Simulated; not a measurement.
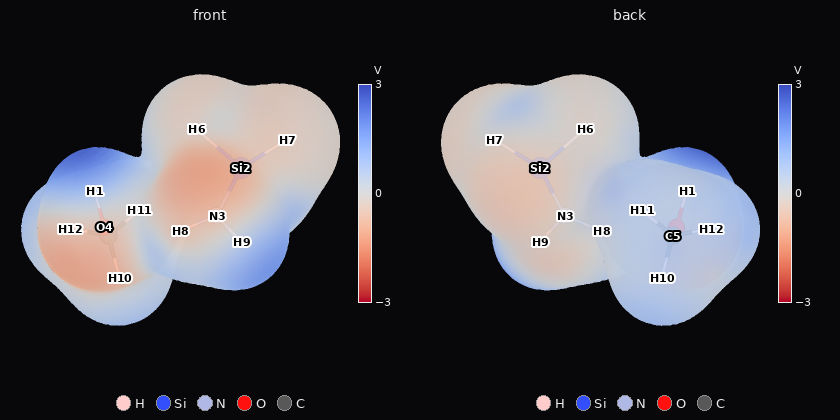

The picture shows: CH₄O···H₄NSi (doublet). The electrostatic potential painted on the density surface at 0.002 e/bohr³, seen from the front and from behind; the colour scale runs from red (negative) to blue (positive).

The product side of a reaction path; geometry: PBE0-D4/def2-TZVP.

Theory: UKS PBE0-D4/def2-TZVPP.

```xyz
12

H    -0.8918   -1.0903    1.2526
Si    1.7034    1.2585    0.0582
N     1.6950   -0.3409   -0.5647
O    -1.0571   -1.2001    0.3129
C    -1.9794   -0.2112   -0.1023
H     1.0105    1.2112    1.3846
H     3.1211    1.6947    0.2416
H     0.8324   -0.8706   -0.5061
H     2.2461   -0.5859   -1.3710
H    -2.1569   -0.3678   -1.1663
H    -1.5874    0.8029    0.0367
H    -2.9359   -0.3004    0.4240
```

Where is the surface potential most negative and most positive?

Answer. The most negative region (about −1.2 V, or −28 kcal/mol for a unit charge) lies over N3 and O4, the most positive (about +2.4 V, or +55 kcal/mol for a unit charge) over H1.

Run time: the PBE0-D4/def2-TZVPP run behind this (12 atoms in its input) took 2.5 s of wall time on 8 threads of AMD EPYC 7B13. The command was `dft run in.yaml --threads 8 --pin off --events-out ev --progress --plain --max-ram 19148MiB`. The host was shared, so the time is rough. The program was a development build.
